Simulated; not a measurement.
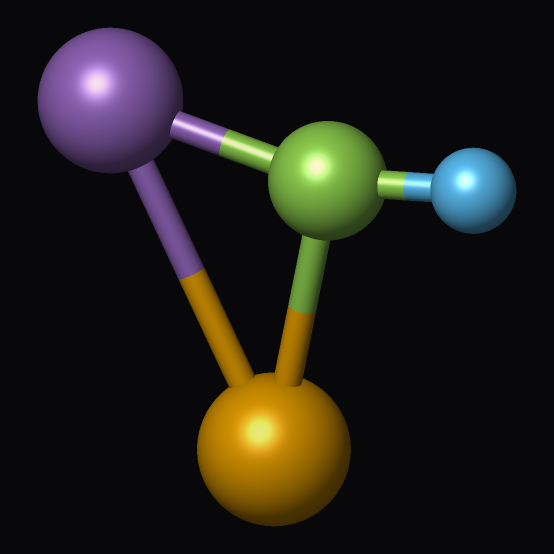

The picture shows a molecular structure as a ball-and-stick model. Colours: silicon purple, carbon green, zinc orange, hydrogen blue.

The species is neutral and a spin doublet.

What does the picture show?

It has 4 atoms: 1 carbon, 1 hydrogen, 1 silicon and 1 zinc (CHSiZn). This geometry has Cs symmetry. It is an open-shell species. All atoms lie on one plane. Coordination, clear cases only: 1 C T-shaped.

More results for the same structure follow; atom numbers are the same in all pictures, views and colours differ. The geometry was computed by an optimisation with PBE0-D4/def2-TZVP. No frequency run is at hand to confirm it as a minimum.

### Geometry

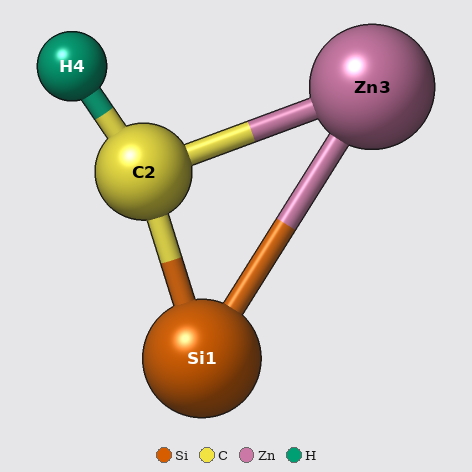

Numbered structure. No frequency run is at hand to confirm it as a minimum.

Estimate the angles C2–Si1–Zn3, Si1–C2–Zn3, Si1–C2–H4, Zn3–C2–H4, Si1–Zn3–C2.

| angle | degrees |
| --- | --- |
| C2–Si1–Zn3 | 49.5 |
| Si1–C2–Zn3 | 92.9 |
| Si1–C2–H4 | 163.2 |
| Zn3–C2–H4 | 103.9 |
| Si1–Zn3–C2 | 37.7 |

### Electronic properties

No frequency run is at hand to confirm it as a minimum. Method: UKS PBE0-D4/def2-TZVPP.

> Estimate the HOMO energy (Kohn–Sham orbital).

−5.53 eV.

> Give the ⟨S²⟩ of the determinant at this level.

0.755.

### Dipole moment

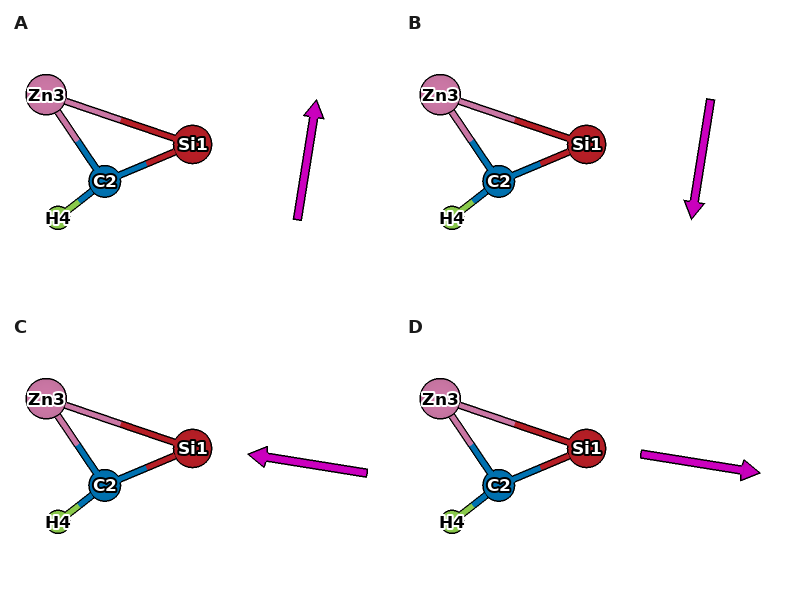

The same molecule four times, each with an arrow. No frequency run is at hand to confirm it as a minimum. Properties computed with UKS PBE0-D4/def2-TZVP.

> Which arrow points along the dipole moment, from the negative to the positive end?

C. The dipole moment is 0.66 D; it points from the side of Si1 to the side of Zn3 (the outermost atoms at the two ends).

### Charges

The questions are on Mulliken charges. No frequency run is at hand to confirm it as a minimum. Properties computed with UKS PBE0-D4/def2-TZVP.

List the Mulliken charges.

```json
{"atom": "Si1", "value (e)": "0.03"}
{"atom": "C2", "value (e)": "−0.34"}
{"atom": "Zn3", "value (e)": "0.14"}
{"atom": "H4", "value (e)": "0.17"}
```

Mulliken values depend strongly on the basis set and can even reverse the polarity of a bond.

Wall time of the runs with 4 atoms in the input: PBE0-D4/def2-TZVPP, 4.4 s; PBE0-D4/def2-TZVP, 30 s. They ran on 2 threads of Arm Neoverse V2. Launch command: `dft run in.yaml --threads 2 --pin off --events-out ev --progress --plain --max-ram 4352MiB`. This isn't a like-for-like benchmark. The hosts were shared, and the program was a development build.
